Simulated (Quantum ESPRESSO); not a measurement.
# The band structure of SnS

A single layer of SnS with a rectangular cell, 2.8 Å from its lowest to its highest nuclei, a = 4.294 Å and b = 4.084 Å in the plane. The bands below were computed with PBE in Quantum ESPRESSO (a plane-wave cutoff of 1143 eV). Dots are the computed points. Zero is the top of the valence band.

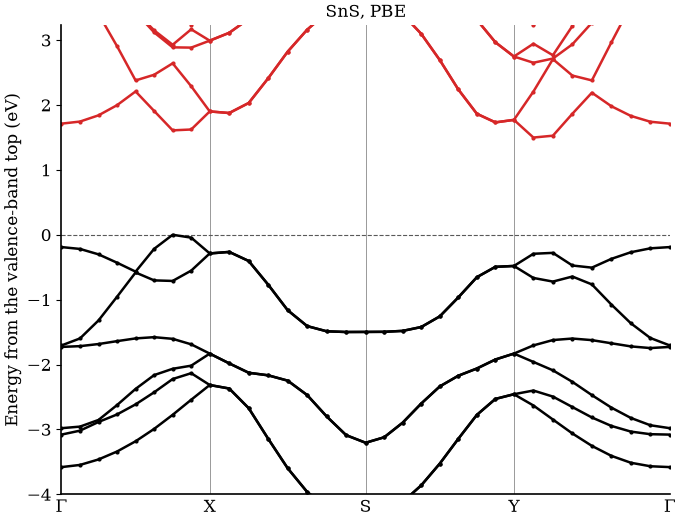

Along this path the valence-band top lies between X and Γ (about 25 % of the way from X) and the conduction-band bottom between Y and Γ (about 13 % of the way from Y). That makes an indirect gap of 1.50 eV. Vertical transitions start at 1.61 eV, between X and Γ (about 25 % of the way from X). Gaps from PBE tend to fall short of measured ones, often by a third or more. Spin–orbit coupling is left out.

Measured cost of this study's runs, whether or not they are used above (Quantum ESPRESSO's pw.x, PBE, SnS, 4 atoms, cutoff 84 Ry), all on 4 MPI ranks of Arm Neoverse V2, shared host:

| run | k-mesh | wall time |
| --- | --- | --- |
| SCF | 8×8×1 | 67 s |
| bands at fixed density | – | 21 s |

Each time is that of one step. Some steps read the files of earlier runs, which need not all be listed here.

[This study's Quantum ESPRESSO runs used version 7.5.]
